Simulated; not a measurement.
# One shape, several levels: doublet CH6NPSi+

Wanted: a comparison of 5 runs (UHF/3-21G, U-wB97X/def2-SVP, RPA@PBE/def2-SVP, UCCSD/def2-SVP, UCCSD(T)/def2-SVP) of doublet CH6NPSi+. 

The calculation is run with an electronic-structure code.

102 further runs of the same task are left out: 102 set aside as unsound or not needed. Runs told in other sessions of the task aren't counted.

## 1. The structure to begin with

The species is CH6NPSi+ (10 atoms), meant as a doublet with charge +1. As SMILES of the parent species, `C1NP[SiH2]1`. The shape is that of a PBE0-D4/def2-TZVP optimisation. That shape belongs to the parent species and isn't relaxed for this state.

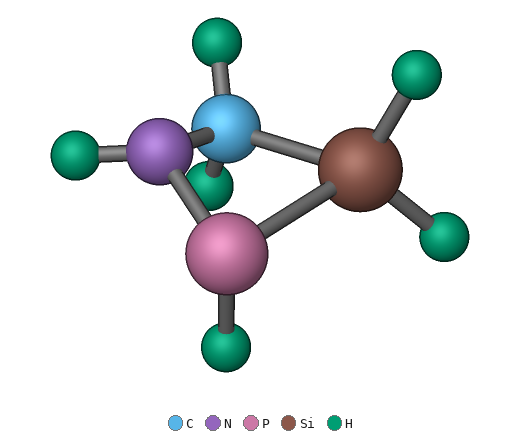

The structure, seen from a chosen angle (carbon blue, nitrogen purple, phosphorus pink, silicon brown, hydrogen teal).

## 2. A single-point energy at UHF/3-21G (run 1)

File in.yaml:

```yaml
crystal:
  periodic: [false, false, false]
  atoms:
    - {symbol: C, position_ang: [-0.518900, 0.753700, -0.280300]}
    - {symbol: "N", position_ang: [0.388700, 0.867200, 0.865200]}
    - {symbol: P, position_ang: [0.973900, -0.716000, 1.275900]}
    - {symbol: Si, position_ang: [0.382300, -0.797300, -0.907400]}
    - {symbol: H, position_ang: [-0.525900, 1.647300, -0.910700]}
    - {symbol: H, position_ang: [-1.554200, 0.512400, 0.003600]}
    - {symbol: H, position_ang: [0.126500, 1.500500, 1.609100]}
    - {symbol: H, position_ang: [-0.253100, -1.393600, 1.631500]}
    - {symbol: H, position_ang: [1.493100, -0.499900, -1.848100]}
    - {symbol: H, position_ang: [-0.429200, -1.925500, -1.435800]}
basis:
  gaussian:
    orbitals: 3-21G.json
total_charge: 1
magnetization:
  spin_polarized: true
  initial_magnetization: 1
hamiltonian:
  xc: hf
accuracy: high
output: {orbitals: {seedname: orbitals}}
```

The basis set 3-21G is read from a file made from the Basis Set Exchange's data (not shown).

On the command line:

```
$ dft run in.yaml --threads 1 --pin off --max-ram 3480MiB --events-out events.jsonl --progress --plain --runs-dir runs
```

Output:

```text
Warning: RAYON_NUM_THREADS=1 ignored (pool sized by the plan → 1); use --threads N
Functional definition: HF
  name "HF"
  exchange = exact_x
  correlation = 0
1396 factors; integrals over basis functions are off by at most 6.3e-9 eV
mean field evaluation 1: about -19624.1920 eV, gradient 2.6e1 eV
mean field evaluation 2: about -19624.6632 eV, gradient 2.6e1 eV
mean field evaluation 4: about -19628.0646 eV, gradient 2.3e0 eV
mean field evaluation 8: about -19628.1451 eV, gradient 4.4e-1 eV
mean field evaluation 16: about -19628.1580 eV, gradient 3.0e-4 eV
mean field evaluation 32: about -19628.1360 eV, gradient 4.5e-1 eV
mean field evaluation 64: about -19628.7249 eV, gradient 7.9e-1 eV
mean field -19628.76173298 eV, -721.3436888346 hartree, gradient 1.5e-8 eV, S^2 0.771101; 2 other end points of the search recorded, 0 dependent functions left out
reference -19628.76173298 eV, -721.3436888346 hartree; 24, 23 occupied and 32, 33 virtual orbitals, 1396 factors
Total energy: -19628.76173298 eV, -721.3436888346 hartree
```

Run time: 2.7 s. Hardware: 1 thread of Arm Neoverse V2, shared host; peak memory 0.17 GiB.

## 3. The energy at U-wB97X/def2-SVP (run 2)

File job.yaml:

```yaml
crystal:
  periodic: [false, false, false]
  atoms:
    - {symbol: C, position_ang: [-0.518900, 0.753700, -0.280300]}
    - {symbol: N, position_ang: [0.388700, 0.867200, 0.865200]}
    - {symbol: P, position_ang: [0.973900, -0.716000, 1.275900]}
    - {symbol: Si, position_ang: [0.382300, -0.797300, -0.907400]}
    - {symbol: H, position_ang: [-0.525900, 1.647300, -0.910700]}
    - {symbol: H, position_ang: [-1.554200, 0.512400, 0.003600]}
    - {symbol: H, position_ang: [0.126500, 1.500500, 1.609100]}
    - {symbol: H, position_ang: [-0.253100, -1.393600, 1.631500]}
    - {symbol: H, position_ang: [1.493100, -0.499900, -1.848100]}
    - {symbol: H, position_ang: [-0.429200, -1.925500, -1.435800]}
basis:
  gaussian: {orbitals: def2-SVP}
total_charge: 1
magnetization: {spin_polarized: true, initial_magnetization: 1}
hamiltonian: {xc: {name: wB97X}}
accuracy: high
output: {orbitals: {seedname: orbitals}}
```

On the command line:

```
$ dft run job.yaml --threads 1 --pin off --max-ram 3480MiB --events-out events.jsonl --progress --plain --runs-dir runs
```

Output:

```text
Warning: RAYON_NUM_THREADS=1 ignored (pool sized by the plan → 1); use --threads N
Functional definition: wB97X
  name "wB97X"
  parameter omega = 0.3/bohr
  parameter cx = 0.157706
  parameter cx1 = 0.726479
  parameter cx2 = 1.04760
  parameter cx3 = -5.70635
  parameter cx4 = 13.2794
  parameter css1 = -4.33879
  parameter css2 = 18.2308
  parameter css3 = -31.7430
  parameter css4 = 17.2901
  parameter cos1 = 2.37031
  parameter cos2 = -11.3995
  parameter cos3 = 6.58405
  parameter cos4 = -3.78132
  exchange = spin_sum(e_x_unif_sr(omega)*poly(b97_u_x, 1 - cx, cx1, cx2, cx3, cx4)) + cx*exact_x_sr(omega)
      + exact_x_lr(omega)
  correlation = spin_sum(e_c_pw_same_spin*poly(b97_u_same, 1, css1, css2, css3, css4))
      + integral(e_c_pw_opposite_spin*poly(b97_u_opposite, 1, cos1, cos2, cos3, cos4))
2170 factors; integrals over basis functions are off by at most 3.6e-9 eV
397 factors; integrals over basis functions are off by at most 2.5e-9 eV
mean field evaluation 1: about -19764.6814 eV, gradient 4.2e1 eV
mean field evaluation 2: about -19756.7299 eV, gradient 5.8e1 eV
mean field evaluation 4: about -19773.0342 eV, gradient 2.9e0 eV
mean field evaluation 8: about -19773.2407 eV, gradient 5.4e-1 eV
mean field evaluation 16: about -19773.2821 eV, gradient 7.6e-2 eV
mean field evaluation 32: about -19773.2829 eV, gradient 2.9e-5 eV
mean field -19773.28293419 eV, -726.6547450190 hartree, gradient 6.7e-8 eV, S^2 0.759544; 2 other end points of the search recorded, 0 dependent functions left out
reference -19773.28293126 eV, -726.6547449112 hartree; 24, 23 occupied and 70, 71 virtual orbitals, 2170 factors
Total energy: -19773.28293126 eV, -726.6547449112 hartree
```

Run time: 2.3 min. Hardware: 1 thread of Arm Neoverse V2, shared host; peak memory 0.97 GiB.

Runs 3 to 4 aren't shown in full; the table further down has their settings and results.

## 4. The energy at UCCSD(T)/def2-SVP (run 5)

File run.yaml:

```yaml
crystal:
  periodic: [false, false, false]
  atoms:
    - symbol: C
      position_ang: [-0.518900, 0.753700, -0.280300]
    - symbol: "N"
      position_ang: [0.388700, 0.867200, 0.865200]
    - symbol: P
      position_ang: [0.973900, -0.716000, 1.275900]
    - symbol: Si
      position_ang: [0.382300, -0.797300, -0.907400]
    - symbol: H
      position_ang: [-0.525900, 1.647300, -0.910700]
    - symbol: H
      position_ang: [-1.554200, 0.512400, 0.003600]
    - symbol: H
      position_ang: [0.126500, 1.500500, 1.609100]
    - symbol: H
      position_ang: [-0.253100, -1.393600, 1.631500]
    - symbol: H
      position_ang: [1.493100, -0.499900, -1.848100]
    - symbol: H
      position_ang: [-0.429200, -1.925500, -1.435800]
basis:
  gaussian:
    orbitals: def2-SVP
accuracy: high
scf:
  omitted_lower_state_checks: [cluster_reference, increment]
magnetization:
  spin_polarized: true
  initial_magnetization: 1
correlation:
  method: ccsd_t
  frozen_orbitals: {C: 1, H: 0, "N": 1, P: 5, Si: 5}
total_charge: 1
```

On the command line:

```
$ dft run run.yaml --threads 1 --pin off --max-ram 3480MiB --events-out events.jsonl --progress --plain --runs-dir runs
```

Output:

```text
Warning: RAYON_NUM_THREADS=1 ignored (pool sized by the plan → 1); use --threads N
[... 13 lines left out ...]
12 core orbitals not correlated: weight in the atoms' cores, before any rotation towards them, 1.000 or more for the frozen orbitals, at most 0.000 for the correlated occupied ones
[... 39 lines left out ...]
Total energy: -19740.61946444 eV, -725.4543846458 hartree
Checks for a lower state left out: cluster_reference, increment
```

Wall time 1.9 min (1 thread of Arm Neoverse V2, shared host); peak memory 1.1 GiB.

## 5. The series

| run | level | frozen core orbitals | energy (Eh) | ⟨S²⟩ | wall time |
| --- | --- | --- | --- | --- | --- |
| 1 | UHF/3-21G | – | -721.343689 | 0.771 | 2.7 s |
| 2 | U-wB97X/def2-SVP | – | -726.654745 | 0.760 | 2.3 min |
| 3 | RPA@PBE/def2-SVP | 12 | -725.720054 | 0.753 | 31 s |
| 4 | UCCSD/def2-SVP | 12 | -725.435284 | 0.771 | 89 s |
| 5 | UCCSD(T)/def2-SVP | 12 | -725.454385 | 0.771 | 1.9 min |

## 6. Results

```
                                           quantity          value
                                run 5: total energy  -725.45438 Eh
run 5: correlation energy (12 core orbitals frozen)     -566.6 mEh
                              run 5: (T) correction     -19.10 mEh
           run 5: ⟨S²⟩ of the reference determinant          0.771
                               run 5: T1 diagnostic          0.064
```

All runs together took 6.2 min, the longest 2.3 min.
